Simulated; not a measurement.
# C5H10O2 (SMILES OCC1CCCO1): HF/6-31G(d) (spherical functions)

What is the vertical ionisation energy of C5H10O2 at HF/6-31G* (spherical functions)? 

The calculation is run with an electronic-structure code.

26 further runs of the same task are left out: 26 set aside as unsound or not needed. Runs told in other sessions of the task aren't counted.

## 1. Starting point

The species is C5H10O2 (17 atoms), meant as a singlet with charge 0. SMILES: `OCC1CCCO1`. Geometry: relaxed at PBE0-D4/def2-TZVP. This is one conformer, not always the lowest.

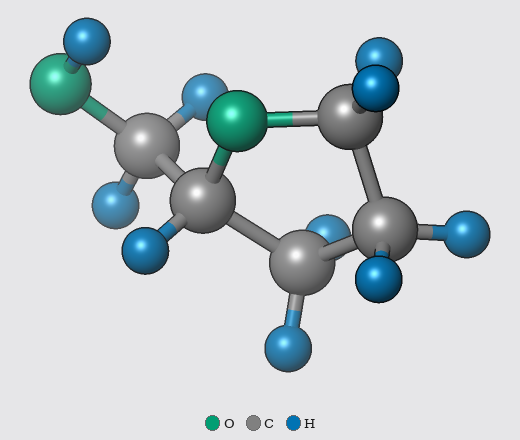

Viewed from a chosen angle; oxygen teal, carbon grey, hydrogen blue.

## 2. A single-point energy at HF/6-31G(d) (spherical functions)

Contents of run.yaml:

```yaml
crystal:
  periodic: [false, false, false]
  atoms:
    - {symbol: O, position_ang: [0.704900, -2.363000, -1.453010]}
    - {symbol: C, position_ang: [0.453880, -0.982620, -1.511010]}
    - {symbol: C, position_ang: [0.717000, -0.308280, -0.182680]}
    - {symbol: C, position_ang: [0.365580, 1.180760, -0.169650]}
    - {symbol: C, position_ang: [-0.410440, 1.348580, 1.133320]}
    - {symbol: C, position_ang: [-1.072710, -0.009070, 1.264510]}
    - {symbol: O, position_ang: [-0.096710, -0.932210, 0.817090]}
    - {symbol: H, position_ang: [0.250880, -2.685590, -0.666750]}
    - {symbol: H, position_ang: [-0.586240, -0.778760, -1.811590]}
    - {symbol: H, position_ang: [1.110450, -0.564170, -2.279630]}
    - {symbol: H, position_ang: [1.758900, -0.487150, 0.105240]}
    - {symbol: H, position_ang: [1.250700, 1.814510, -0.227030]}
    - {symbol: H, position_ang: [-0.273100, 1.423140, -1.025300]}
    - {symbol: H, position_ang: [0.272610, 1.511320, 1.970850]}
    - {symbol: H, position_ang: [-1.124340, 2.173280, 1.106940]}
    - {symbol: H, position_ang: [-1.977110, -0.064640, 0.641220]}
    - {symbol: H, position_ang: [-1.344280, -0.276100, 2.287480]}
basis:
  gaussian: {orbitals: 6-31G_st_-spherical.json}
magnetization: {spin_polarized: false}
hamiltonian: {xc: hf}
accuracy: high
output: {orbitals: {seedname: orbitals}}
```

The basis set 6-31G* is read from a file made from the Basis Set Exchange's data (not shown).

Started as:

```
$ dft run run.yaml --threads 1 --pin off --max-ram 3480MiB --events-out events.jsonl --progress --plain --runs-dir runs
```

The program printed:

```text
Warning: RAYON_NUM_THREADS=1 ignored (pool sized by the plan → 1); use --threads N
Functional definition: HF
  name "HF"
  exchange = exact_x
  correlation = 0
3037 factors; integrals over basis functions are off by at most 5.6e-9 eV
mean field evaluation 1: about -9380.3836 eV, gradient 3.9e1 eV
mean field evaluation 2: about -9380.3858 eV, gradient 3.9e1 eV
mean field evaluation 4: about -9384.1430 eV, gradient 5.0e0 eV
mean field evaluation 8: about -9384.2052 eV, gradient 1.7e-4 eV
mean field -9384.20520297 eV, -344.8631803663 hartree, gradient 2.0e-8 eV, S^2 0.000000; 0 other end points of the search recorded, 0 dependent functions left out
reference -9384.20520297 eV, -344.8631803663 hartree; 28, 28 occupied and 90, 90 virtual orbitals, 3037 factors
Total energy: -9384.20520297 eV, -344.8631803663 hartree
```

Wall time 11 s (1 thread of Arm Neoverse V1, shared host); peak memory 0.48 GiB.

## 3. The doublet cation at the same level

Contents of molecule.yaml:

```yaml
crystal:
  periodic: [false, false, false]
  atoms:
    - {symbol: O, position_ang: [0.704900, -2.363000, -1.453010]}
    - {symbol: C, position_ang: [0.453880, -0.982620, -1.511010]}
    - {symbol: C, position_ang: [0.717000, -0.308280, -0.182680]}
    - {symbol: C, position_ang: [0.365580, 1.180760, -0.169650]}
    - {symbol: C, position_ang: [-0.410440, 1.348580, 1.133320]}
    - {symbol: C, position_ang: [-1.072710, -0.009070, 1.264510]}
    - {symbol: O, position_ang: [-0.096710, -0.932210, 0.817090]}
    - {symbol: H, position_ang: [0.250880, -2.685590, -0.666750]}
    - {symbol: H, position_ang: [-0.586240, -0.778760, -1.811590]}
    - {symbol: H, position_ang: [1.110450, -0.564170, -2.279630]}
    - {symbol: H, position_ang: [1.758900, -0.487150, 0.105240]}
    - {symbol: H, position_ang: [1.250700, 1.814510, -0.227030]}
    - {symbol: H, position_ang: [-0.273100, 1.423140, -1.025300]}
    - {symbol: H, position_ang: [0.272610, 1.511320, 1.970850]}
    - {symbol: H, position_ang: [-1.124340, 2.173280, 1.106940]}
    - {symbol: H, position_ang: [-1.977110, -0.064640, 0.641220]}
    - {symbol: H, position_ang: [-1.344280, -0.276100, 2.287480]}
basis:
  gaussian: {orbitals: 6-31G_st_-spherical.json}
magnetization: {spin_polarized: true, initial_magnetization: 1}
output: {orbitals: {seedname: orbitals}}
hamiltonian: {xc: hf}
accuracy: high
total_charge: 1
```

The basis set 6-31G* is read from a file made from the Basis Set Exchange's data (not shown).

Started as:

```
$ dft run molecule.yaml --threads 1 --pin off --max-ram 3480MiB --events-out events.jsonl --progress --plain --runs-dir runs
```

The program printed:

```text
Warning: RAYON_NUM_THREADS=1 ignored (pool sized by the plan → 1); use --threads N
[... 4 set-up lines as earlier in the session ...]
3036 factors; integrals over basis functions are off by at most 5.6e-9 eV
mean field evaluation 1: about -9369.0697 eV, gradient 3.2e1 eV
mean field evaluation 2: about -9369.0727 eV, gradient 3.2e1 eV
mean field evaluation 4: about -9374.5393 eV, gradient 4.6e0 eV
mean field evaluation 8: about -9375.5181 eV, gradient 8.3e-1 eV
mean field evaluation 16: about -9375.5291 eV, gradient 2.3e-8 eV
mean field evaluation 32: about -9372.8419 eV, gradient 1.3e0 eV
mean field -9375.52908504 eV, -344.5443389132 hartree, gradient 5.7e-8 eV, S^2 0.763547; 1 other end points of the search recorded, 0 dependent functions left out
reference -9375.52908504 eV, -344.5443389132 hartree; 28, 27 occupied and 90, 91 virtual orbitals, 3036 factors
Total energy: -9375.52908504 eV, -344.5443389132 hartree
```

Wall time 27 s (1 thread of Arm Neoverse V1, shared host); peak memory 0.59 GiB.

## 4. What came out

Level: HF/6-31G* (spherical functions).

```
                                          quantity          value
                     singlet C5H10O2: total energy  -344.86318 Eh
                      singlet C5H10O2: HOMO energy      -11.06 eV
                      singlet C5H10O2: LUMO energy        5.96 eV
                    singlet C5H10O2: HOMO–LUMO gap       17.02 eV
                      doublet cation: total energy  -344.54434 Eh
doublet cation: HOMO energy (highest over α and β)      -16.84 eV
 doublet cation: LUMO energy (lowest over α and β)       -5.90 eV
                              doublet cation: ⟨S²⟩          0.764
vertical ionisation energy (to the doublet cation)       8.676 eV
```

Removing an electron at fixed nuclei costs 8.68 eV (200 kcal/mol). The negative HOMO energy of the first species, 11.06 eV, lies 2.38 eV above that difference.
